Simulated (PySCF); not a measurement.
Geometry relaxation of C2H6SZn

- system: C2H6SZn
- method: PBE0-D3(BJ)/def2-SVP geometry optimisation, gas phase (PySCF 2.14.0)

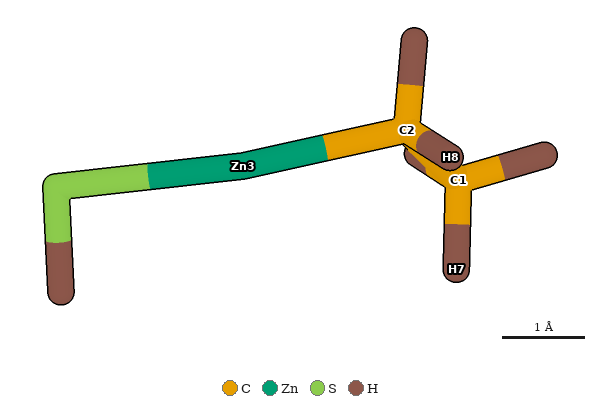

**Figure 1.** The structure as given in the input (stick view, seen at a tilt; atoms are numbered from 1 in the order of the input). Sticks mark near contacts. Bond lengths as drawn: C–C 1.52 Å, C–H 1.09 Å, C–Zn 2.05 Å, H–S 1.32 Å and S–Zn 2.31 Å.

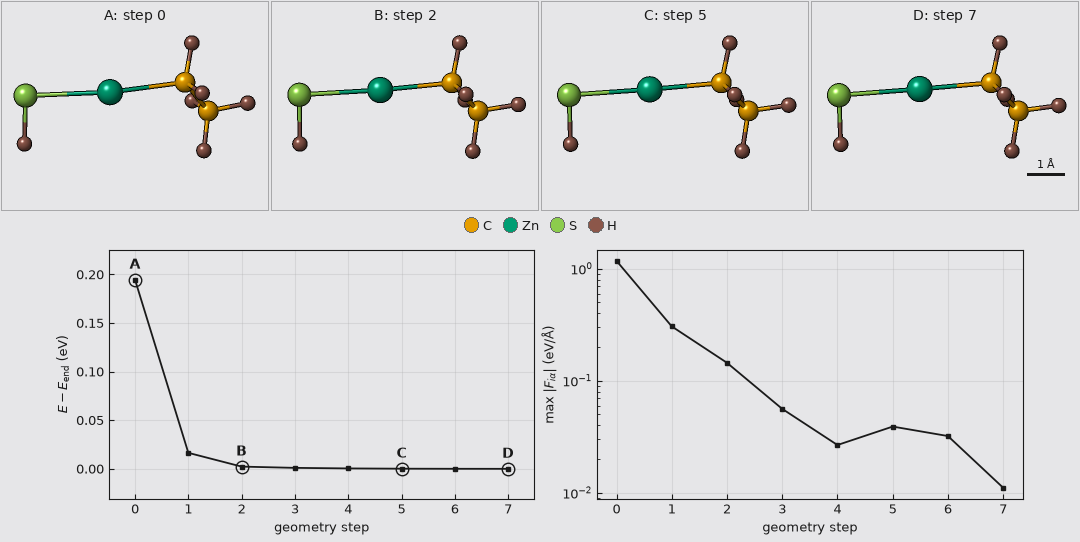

**Figure 2.** Frames of the relaxation (ball-and-stick view, seen at a tilt) above the curves, on which the letters mark them (steps are counted from 0).

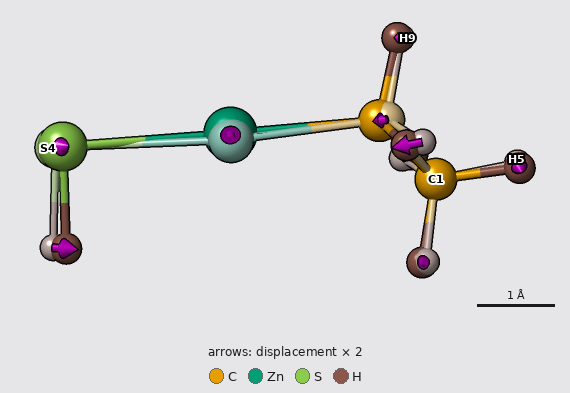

**Figure 3.** Start (faint) and end (solid) with the displacements as pink arrows, magnified 2 times (ball-and-stick view, seen at a tilt). The two geometries are laid on each other by the best rigid fit. H8 moves most after the best rigid fit: 0.22 Å. Largest moves by element: H 0.22 Å, Zn 0.19 Å, S 0.16 Å, C 0.11 Å. Among the contacts that change: Zn3–S4 2.310 → 2.192 Å, C2–Zn3 2.053 → 1.950 Å, S4–H10 1.323 → 1.353 Å, C1–H5 1.091 → 1.104 Å. Among the angles that change: C2–Zn3–S4 168.4° → 179.3°, C1–C2–Zn3 112.4° → 115.5°, Zn3–C2–H8 110.3° → 107.4°. The energy falls by 0.195 eV in 7 geometry steps. Largest force component: 1.2 eV/Å at the start, 0.011 eV/Å at the end. (Atoms are counted from 1 in the order of the input.)

The input and output of the run follow.

## Input file
```
{"job": {"xc": "PBE0", "basis": "def2-SVP", "d3": "d3bj", "grid": 2, "kind": "geom"}, "charge": 0, "multiplicity": 1}
C     -0.517744     1.001926    -0.983121
C     -0.690801     0.577523     0.470508
Zn     0.516593    -1.005112     0.971249
S      1.622716    -3.017773     1.217522
H     -1.214460     1.808906    -1.216393
H     -0.721517     0.180484    -1.667475
H      0.489106     1.367370    -1.174484
H     -0.491506     1.424295     1.122865
H     -1.722793     0.272939     0.640607
H      2.730406    -2.610557     0.618723
```

The first line tells a small driver script what to run in PySCF; the rest is the geometry in Å.

Launched with:
```bash
OMP_NUM_THREADS=1 python <driver script> task.json out
```

## What the program printed
```
step   0  E = -2256.51132054  max force = 0.022830
step   1  E = -2256.51786622  max force = 0.005938
step   2  E = -2256.51838667  max force = 0.002812
step   3  E = -2256.51843426  max force = 0.001091
step   4  E = -2256.51845570  max force = 0.000519
step   5  E = -2256.51846556  max force = 0.000758
step   6  E = -2256.51846928  max force = 0.000624
step   7  E = -2256.51847088  max force = 0.000215
optimisation converged
```

## Trajectory as extended XYZ (Å, eV, eV/Å), 8 frames, from step=0 to step=7
```
10
Properties=species:S:1:pos:R:3:forces:R:3 step=0 energy=-61402.80060
C    -0.5177    1.0019   -0.9831   -0.1072  -0.1646   0.5780
C    -0.6908    0.5775    0.4705    0.9922  -0.8985  -0.1518
Zn    0.5166   -1.0051    0.9712   -0.2097  -0.2239  -0.2518
S     1.6227   -3.0178    1.2175   -1.1739   0.6778   0.3448
H    -1.2145    1.8089   -1.2164   -0.2133   0.3237  -0.2331
H    -0.7215    0.1805   -1.6675   -0.0429  -0.2696  -0.3688
H     0.4891    1.3674   -1.1745    0.3978   0.1511  -0.1947
H    -0.4915    1.4243    1.1229    0.0948   0.3006   0.4394
H    -1.7228    0.2729    0.6406   -0.3946  -0.2148   0.2151
H     2.7304   -2.6106    0.6187    0.6569   0.3182  -0.3770
10
Properties=species:S:1:pos:R:3:forces:R:3 step=1 energy=-61402.97872
C    -0.5182    0.9985   -0.9919   -0.0678   0.0154   0.1686
C    -0.6541    0.5182    0.4522    0.2506  -0.3054  -0.1365
Zn    0.4459   -1.0740    0.8618   -0.0169  -0.0111   0.0594
S     1.5893   -2.9266    1.3130   -0.1794   0.2749  -0.0526
H    -1.1910    1.8490   -1.1892   -0.0055   0.0495  -0.0751
H    -0.7754    0.2103   -1.7141    0.0088  -0.0220  -0.0843
H     0.5034    1.3373   -1.2175    0.0533   0.0047  -0.0648
H    -0.4022    1.3351    1.1467    0.0024  -0.0308   0.1025
H    -1.7022    0.2427    0.6537   -0.0410  -0.0054   0.0943
H     2.7047   -2.4905    0.6853   -0.0046   0.0301  -0.0115
10
Properties=species:S:1:pos:R:3:forces:R:3 step=2 energy=-61402.99288
C    -0.5137    0.9908   -0.9919   -0.0591   0.0344   0.1012
C    -0.6468    0.5021    0.4519    0.0629  -0.0543  -0.1446
Zn    0.4352   -1.0689    0.8620    0.0195  -0.0625   0.0418
S     1.5716   -2.8946    1.3128   -0.0232   0.0523  -0.0010
H    -1.1778    1.8493   -1.1935    0.0083   0.0049  -0.0145
H    -0.7757    0.2095   -1.7230    0.0049  -0.0065  -0.0070
H     0.5108    1.3218   -1.2249    0.0101  -0.0118  -0.0105
H    -0.3884    1.3076    1.1593   -0.0071   0.0067   0.0222
H    -1.6942    0.2291    0.6686   -0.0157   0.0251   0.0161
H     2.6790   -2.4465    0.6787   -0.0006   0.0118  -0.0037
10
Properties=species:S:1:pos:R:3:forces:R:3 step=3 energy=-61402.99418
C    -0.5158    0.9905   -0.9929   -0.0154   0.0196   0.0186
C    -0.6449    0.4951    0.4466    0.0119  -0.0129  -0.0561
Zn    0.4333   -1.0751    0.8633   -0.0184  -0.0052   0.0100
S     1.5741   -2.8876    1.3219    0.0221  -0.0105   0.0133
H    -1.1738    1.8545   -1.1917    0.0051  -0.0023   0.0046
H    -0.7835    0.2137   -1.7271    0.0001   0.0008  -0.0001
H     0.5106    1.3146   -1.2290    0.0001  -0.0078  -0.0061
H    -0.3830    1.2977    1.1571   -0.0026   0.0020   0.0099
H    -1.6937    0.2292    0.6679   -0.0024   0.0119   0.0061
H     2.6767   -2.4326    0.6839   -0.0005   0.0044  -0.0001
10
Properties=species:S:1:pos:R:3:forces:R:3 step=4 energy=-61402.99476
C    -0.5188    0.9908   -0.9961    0.0109   0.0042  -0.0242
C    -0.6444    0.4887    0.4399   -0.0106   0.0078   0.0087
Zn    0.4303   -1.0821    0.8647   -0.0265   0.0135  -0.0111
S     1.5820   -2.8828    1.3368    0.0267  -0.0183   0.0145
H    -1.1704    1.8610   -1.1880    0.0013  -0.0022   0.0089
H    -0.7948    0.2199   -1.7337   -0.0052   0.0018   0.0052
H     0.5092    1.3072   -1.2367   -0.0036  -0.0040   0.0010
H    -0.3784    1.2883    1.1531    0.0029  -0.0017  -0.0011
H    -1.6945    0.2304    0.6656    0.0043  -0.0016  -0.0037
H     2.6797   -2.4215    0.6945   -0.0002   0.0005   0.0017
10
Properties=species:S:1:pos:R:3:forces:R:3 step=5 energy=-61402.99503
C    -0.5212    0.9899   -1.0004    0.0179  -0.0055  -0.0316
C    -0.6454    0.4837    0.4336   -0.0170   0.0168   0.0390
Zn    0.4263   -1.0875    0.8653   -0.0127   0.0052  -0.0173
S     1.5917   -2.8769    1.3534    0.0127  -0.0045   0.0087
H    -1.1665    1.8662   -1.1852    0.0000  -0.0002   0.0043
H    -0.8067    0.2242   -1.7397   -0.0067   0.0010   0.0049
H     0.5083    1.2985   -1.2446   -0.0030  -0.0013   0.0028
H    -0.3749    1.2808    1.1483    0.0034  -0.0024  -0.0059
H    -1.6964    0.2314    0.6620    0.0050  -0.0082  -0.0073
H     2.6849   -2.4102    0.7073    0.0004  -0.0009   0.0023
10
Properties=species:S:1:pos:R:3:forces:R:3 step=6 energy=-61402.99513
C    -0.5223    0.9878   -1.0040    0.0113  -0.0084  -0.0151
C    -0.6474    0.4814    0.4302   -0.0110   0.0138   0.0321
Zn    0.4230   -1.0898    0.8654    0.0004  -0.0028  -0.0131
S     1.5989   -2.8705    1.3659    0.0001   0.0056   0.0031
H    -1.1628    1.8680   -1.1859    0.0002   0.0012  -0.0008
H    -0.8146    0.2243   -1.7429   -0.0045  -0.0003   0.0019
H     0.5085    1.2902   -1.2498   -0.0007  -0.0008   0.0009
H    -0.3739    1.2777    1.1447    0.0007  -0.0009  -0.0052
H    -1.6988    0.2318    0.6589    0.0026  -0.0069  -0.0057
H     2.6895   -2.4010    0.7175    0.0008  -0.0005   0.0021
10
Properties=species:S:1:pos:R:3:forces:R:3 step=7 energy=-61402.99517
C    -0.5225    0.9842   -1.0073    0.0011  -0.0064   0.0041
C    -0.6501    0.4808    0.4282   -0.0015   0.0050   0.0111
Zn    0.4204   -1.0898    0.8656    0.0085  -0.0050  -0.0038
S     1.6045   -2.8627    1.3767   -0.0069   0.0082  -0.0013
H    -1.1587    1.8675   -1.1897    0.0009   0.0014  -0.0041
H    -0.8198    0.2209   -1.7442   -0.0011  -0.0012  -0.0013
H     0.5097    1.2810   -1.2537    0.0012  -0.0010  -0.0021
H    -0.3752    1.2776    1.1415   -0.0027   0.0011  -0.0023
H    -1.7018    0.2321    0.6559   -0.0002  -0.0024  -0.0019
H     2.6936   -2.3915    0.7271    0.0009   0.0003   0.0016
```

## Key numbers

| quantity | value |
| --- | --- |
| outcome | converged |
| total energy | −2256.518471 hartree |
| dipole moment | 2.03 D |
| point group | C1 |
| hardware | 1 CPU thread, shared host |
| wall time | 79 s |
| peak memory | 0.53 GiB |

Hardware used: one thread of Arm Neoverse N1. The machine was shared with other jobs.
